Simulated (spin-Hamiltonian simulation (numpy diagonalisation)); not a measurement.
# χT and magnetisation of Mn²⁺

Computed from a spin Hamiltonian for Mn²⁺ in a powder, as isolated centres without exchange between them. Spin S = 5/2; g = 2.0055, 2.0048 and 2.0075 along x, y and z; D = −2950 MHz; E = −295 MHz; a cubic term a = 54.5 MHz. χ is taken as moment over field at 0.1 T.

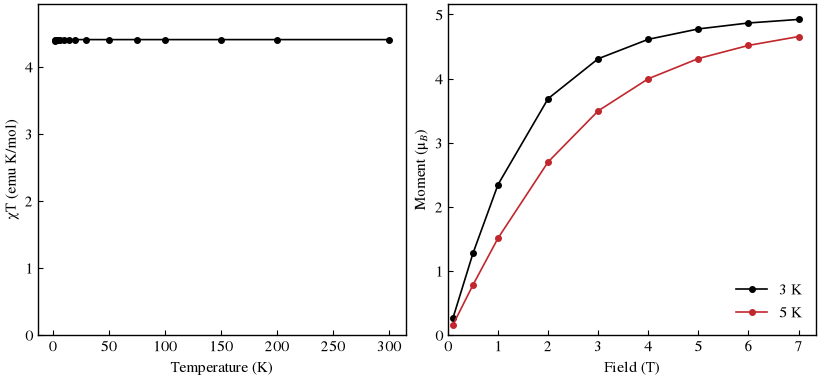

At 300 K χT is 4.403 emu K/mol, an effective moment of 5.93 μ_B. Free spins with S = 5/2 and these g values give the same: N_A μ_B² g² S(S + 1)/3k_B = 4.403. Down to 1.8 K it stays within 1 % of that value: Curie's law holds. At 3 K and 7 T the moment is 4.92 μ_B, close to the saturation value g S = 5.01 μ_B.
